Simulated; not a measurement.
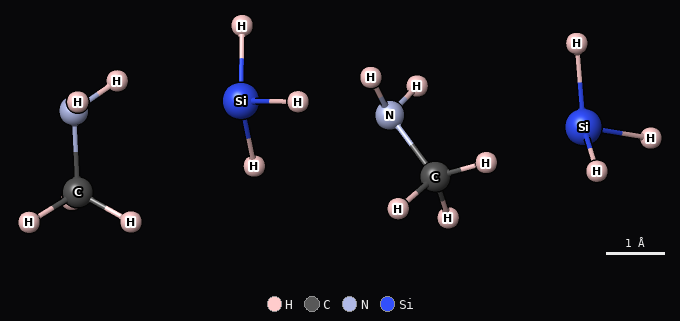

Two geometries of CH₈NSi (multiplicity 2) (started from a transition state, displaced along its imaginary mode), drawn at one scale. One is the start of a relaxation, the other its converged end. Style: ball-and-stick. Shown at a tilt.

All numbers below come from UKS PBE0-D4/def2-TZVP. Set-up: force threshold 0.005 eV/Å; at most 200 steps.

> Which geometry has the lower energy?

The left one is the relaxed one. The atom that moves furthest after the best rigid fit is an H atom (1.43 Å). Largest moves by element: H 1.43 Å, Si 0.64 Å, C 0.61 Å, N 0.60 Å. Near-neighbour distances that change, for instance: H–Si 1.999 → 3.440 Å, C–H 1.031 → 1.100 Å, C–H 1.111 → 1.092 Å, C–N 1.434 → 1.452 Å. Bond angles that change, for instance: H–C–N 118.1° → 115.3°, H–Si–H 109.0° → 111.1°. Over 49 accepted moves (59 points after the start) the energy falls by 0.530 eV. Largest force component: 3.8 eV/Å at the start, 0.0036 eV/Å at the end. The line search rejected the trial steps at points 7, 18, 19, 36, 37, 43, 48, 54 and more of the run, counted from 0. The forces were under the threshold at step 38 (counted from 0), but the run went on from there.

The PBE0-D4/def2-TZVP run behind this (11 atoms in its input) took 2.1 min of wall time on 4 threads of Arm Neoverse V1. Launch command: `dft run in.yaml --threads 4 --pin off --events-out ev --progress --plain --max-ram 9574MiB`. The host was shared, and the program was a development build.
